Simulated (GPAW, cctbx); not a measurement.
# YSn2Os2: deformation density and structure factors from DFT

Question: by how much does bonding change the X-ray structure factors of YSn2Os2, how firmly does DFT give the change, and what does a routine refinement make of it?

The cell comes from substitution in a known structure type and wasn't matched to any measured phase. All numbers below are calculated.

## 1. Find the equilibrium geometry

The density hangs on the geometry, so cell and atoms are relaxed first, with the symmetry held. The cutoff is set higher than for the density because stress converges slowly with plane waves.

Settings: GPAW 26.7.0, PBE, 570 eV, 5×5×5 k-points, Fermi–Dirac width 0.1 eV, BFGS to 0.03 eV/Å.

```text
cell
1.0
     4.509000000    0.000000000    0.000000000
     0.000000000    4.509000000    0.000000000
    -2.254500000   -2.254500000    5.165500000
Os Sn Y
2 2 1
Direct
0.750000000 0.250000000 0.500000000
0.250000000 0.750000000 0.500000000
0.623400000 0.623400000 0.246800000
0.376600000 0.376600000 0.753200000
0.000000000 0.000000000 0.000000000
```

```console
$ OMP_NUM_THREADS=1 mpirun -n 4 gpaw python run.py > gpaw.log
```

```text
BFGS:    0      -34.531684        1.958424
BFGS:    1      -34.632856        0.996771
BFGS:    2      -34.693032        0.634235
BFGS:    3      -34.704691        0.479207
...
BFGS:   10      -34.734090        0.190622
BFGS:   11      -34.735993        0.084197
BFGS:   12      -34.736302        0.015999
cell  4.4776 4.4776 6.2529  110.98 110.98 90.00
volume 108.103 A^3, largest force 0.015 eV/A, largest stress 0.02 GPa
```

After 12 steps the volume has changed by +2.9 % and the energy by -0.205 eV; the largest stress left is 0.02 GPa. It took 1.8 min on 4 cores of AMD EPYC 9R45 (Zen 5) (shared host), peak memory 1.4 GiB.

Relaxed structure: I4/mmm (no. 139), a = 4.4776 Å, b = 4.4776 Å, c = 10.7841 Å, α = 90.00°, β = 90.00°, γ = 90.00°.

| atom | mult. | x | y | z |
| --- | --- | --- | --- | --- |
| Os1 | 4 | 1/2 | 0 | 1/4 |
| Sn1 | 4 | 1/2 | 1/2 | 0.1277 |
| Y1 | 2 | 0 | 0 | 0 |

## 2. Density and charge transfer

X-rays see the whole electron density, so the PAW density is rebuilt with its core regions. Subtracting spherical free atoms from the same code cancels the cores and leaves the deformation density Δρ, the part due to bonding.

Settings: PBE, 450 eV, 6×6×6 k-points, Fermi–Dirac width 0.1 eV; primitive cell of 5 atoms.

```console
$ OMP_NUM_THREADS=1 mpirun -n 4 gpaw python run.py > gpaw.log
```

```text
|iter:   1|       0s |  -35.903760 | +0.23 |       |
|iter:   2|       1s |  -35.367218 | -1.35 | -1.26 |
|iter:   3|       1s |  -34.576052 | -1.24 | -1.34 |
...
|iter:  11|       7s |  -34.565453c| -6.53 | -4.97c|
|iter:  12|       7s |  -34.565451c| -7.03 | -5.27c|
|iter:  13|       8s |  -34.565451c| -7.58c| -5.98c|
```

```text
gpts.py:43: UserWarning: Initial realspace grid (24,24,32) inconsistent with symmetries.
gpts.py:43: UserWarning: Initial realspace grid (24,24,32) inconsistent with symmetries.
gpts.py:43: UserWarning: Initial realspace grid (24,24,32) inconsistent with symmetries.
gpts.py:43: UserWarning: Initial realspace grid (24,24,32) inconsistent with symmetries.
gpts.py:70: UserWarning: Using symmetrized grid: (32,32,32).
gpts.py:70: UserWarning: Using symmetrized grid: (32,32,32).
gpts.py:70: UserWarning: Using symmetrized grid: (32,32,32).
gpts.py:70: UserWarning: Using symmetrized grid: (32,32,32).
grid (64, 64, 64)  electrons 291.000  moved by bonding 1.174 e
deformation density beyond 0.5 A of the nuclei: max 0.173, min -0.203 e/A^3
atom        x       y       z   Voronoi charge  moment
Os1    0.7500  0.2500  0.5000     -0.196       0.00
Os2    0.2500  0.7500  0.5000     -0.196       0.00
Sn3    0.6277  0.6277  0.2553      0.011       0.00
Sn4    0.3723  0.3723  0.7447      0.011       0.00
Y 5    0.0000  0.0000  0.0000      0.370       0.00
mean inner potential of superposed free atoms 25.400 V
total magnetic moment 0.000 muB
```

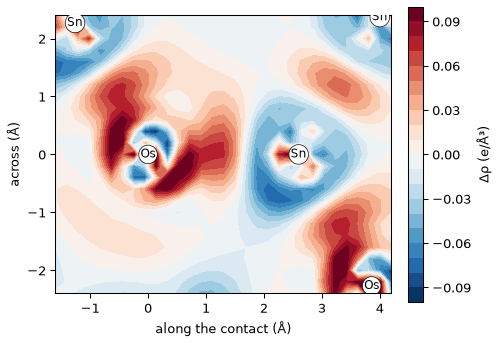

Deformation density in a plane through the shortest contact of the Os atom at the origin; red gains electrons, blue loses them.

Os gains most (-0.20 e) and Y loses most (+0.37 e), as electronegativity suggests. Along the shortest contact from the Os atom at the map's origin, Os–Sn at 2.60 Å, Δρ is +0.07 e/Å³ at the midpoint and highest, +0.10, 0.70 Å from Os (points within 0.5 Å of a nucleus left out): a modest build-up. At the midpoints of other shortest contacts it is +0.06 (Sn–Sn, 2.75 Å) and +0.03 (Os–Os, 3.17 Å) e/Å³. Point values carry grid noise of about 0.01 e/Å³. The run needed 13 iterations, 15 s.

## 3. From the density to structure factors

The Fourier components of Δρ, added to those of the free atoms, give the static X-ray structure factors; the Mott–Bethe relation turns them into the Fourier components V of the potential that fast electrons feel.

```text
static structure factors of the conventional cell: F in electrons, V (Mott-Bethe) in volts
   h  k  l      d  |F| table  |F| free   |F| DFT   change   |V| free  |V| DFT  change %
   0  0  2  5.3921   224.289   224.102   225.113    1.011     5.305    4.682    -11.7
   1  0  1  4.1353    56.814    56.765    56.905    0.140     1.546    1.495     -3.3
   1  1  0  3.1661    33.558    33.409    34.030    0.621     1.574    1.706      8.4
   1  0  3  2.8031   186.582   186.592   186.347   -0.246     6.624    6.665      0.6
   1  1  2  2.7303   319.296   319.183   319.172   -0.011     8.867    8.868      0.0
   0  0  4  2.6960   159.637   159.503   158.983   -0.520     3.536    3.616      2.3
   2  0  0  2.2388   465.046   464.723   464.213   -0.510    12.461   12.516      0.4
   2  0  2  2.0677   191.946   191.662   191.199   -0.463     3.720    3.762      1.1
   1  1  4  2.0527   337.416   337.069   336.380   -0.689     7.903    7.965      0.8
   2  1  1  1.9688    46.872    46.852    46.643   -0.210     1.165    1.182      1.5
   1  0  5  1.9431   152.067   152.005   151.654   -0.351     4.408    4.436      0.6
   0  0  6  1.7974   165.094   164.676   164.161   -0.515     2.823    2.859      1.2
   2  1  3  1.7493   159.506   159.457   159.203   -0.254     4.340    4.357      0.4
   2  0  4  1.7224   143.743   143.409   143.543    0.134     2.455    2.447     -0.3
```

The largest X-ray change is +1.01 e on 002, 0.5 % of |F|. For electrons V goes as (Z − F)/g², so a change of F counts against Z − F, which is small at low angle and wherever the atoms' terms cancel: |V| of 002 moves by -11.7 % (5.30 to 4.68 V) against +0.5 % in |F|. The last three rows still change by up to 0.52 e; the table stops while the angles are still low. The tabulated Hartree–Fock atoms differ from the free DFT atoms by up to 0.42 e, so the choice of reference atom matters too.

## 4. Convergence

Cutoff and k-mesh: one is changed at a time, to find what the result needs.

| run | ΔF 002 (e) | ΔF 114 (e) | ΔF 110 (e) | q(Os) (e) | moved (e) | time |
| --- | --- | --- | --- | --- | --- | --- |
| 450 eV 6×6×6 | +1.011 | -0.689 | +0.621 | -0.196 | 1.174 | 15 s |
| 250 eV 6×6×6 | +0.994 | -0.693 | +0.595 | -0.194 | 1.222 | 9.4 s |
| 350 eV 6×6×6 | +1.009 | -0.692 | +0.620 | -0.198 | 1.157 | 13 s |
| 750 eV 6×6×6 | +1.012 | -0.692 | +0.621 | -0.197 | 1.132 | 30 s |
| 450 eV 2×2×2 | +0.897 | -0.828 | +0.671 | -0.189 | 1.172 | 8.1 s |
| 450 eV 3×3×3 | +0.974 | -0.716 | +0.688 | -0.197 | 1.158 | 8.2 s |

Within 0.02 e of the base on all three: 350 eV 6×6×6 and 750 eV 6×6×6. The largest error, 0.139 e, comes with 450 eV 2×2×2. The run marked unsound (too few SCF iterations) gave no density. Times are from shared hosts.

## 5. What a spherical-atom refinement makes of it

Routine crystallography fits spherical atoms. To see the bias, intensities are simulated from tabulated atoms plus the DFT change ΔF, so that bonding alone can misfit (4938 reflections of the full sphere, merged to the counts below, to 0.45 Å, 1.5 % proportional noise plus counting noise, assumed isotropic U as listed, Δρ smeared by the mean U) and refined with cctbx over different ranges.

```csv
range,data,R1,GooF,U Os1 (true 0.0026),U Sn1 (true 0.003),U Y1 (true 0.0033),largest shift (Å),"Δρ max, min (e/Å³)"
all data,403,0.0036,0.98,0.0026,0.0030,0.0033,0.0000,"0.54, -0.59"
"low resolution, d > 0.84",76,0.0031,0.95,0.0026,0.0029,0.0032,0.0002,"0.30, -0.27"
"high order, d < 0.75",300,0.0038,0.99,0.0026,0.0030,0.0033,0.0000,"0.47, -0.48"
"occupancies free, d > 0.7",124,0.0031,0.94,0.0026,0.0030,0.0033,0.0001,"0.35, -0.28"
```

With all data GooF is 0.98, so at this noise the bonding hardly shows; the top residual peak, near noise level, lies 0.34 Å from Y and 3.25 Å from Os. No U is off by more than 3 s.u. at low resolution. With Os1 held at 1 and the scale free, the other occupancies refine to Sn1 1.000(0.001) and Y1 0.999(0.002), within three s.u. of full.

## 6. Answer

Bonding moves 1.17 e in the primitive cell of YSn2Os2 and changes the structure factors of the conventional cell in the table above by at most 1.01 e (002, 0.5 %), and among reflections above 2 % of the strongest by up to 1.9 % (110). The shortest bond, Os–Sn, has Δρ = +0.07 e/Å³ at its midpoint. Within 0.02 e of the base on all three: 350 eV 6×6×6 and 750 eV 6×6×6. The largest error, 0.139 e, comes with 450 eV 2×2×2. With all data GooF is 0.98, so at this noise the bonding hardly shows. Limits: static density, frozen cores, no spin–orbit coupling.

[Outputs are excerpts: Python notices, other lines and further rows are left out; steps that failed or that the build refused (PBEsol, TPSS) are not shown.]

[Logs are printed without paths, hosts, clocks, repeated set-up lines and the standing remarks that a program may print on its own settings, such as how far it seeks lower states.]
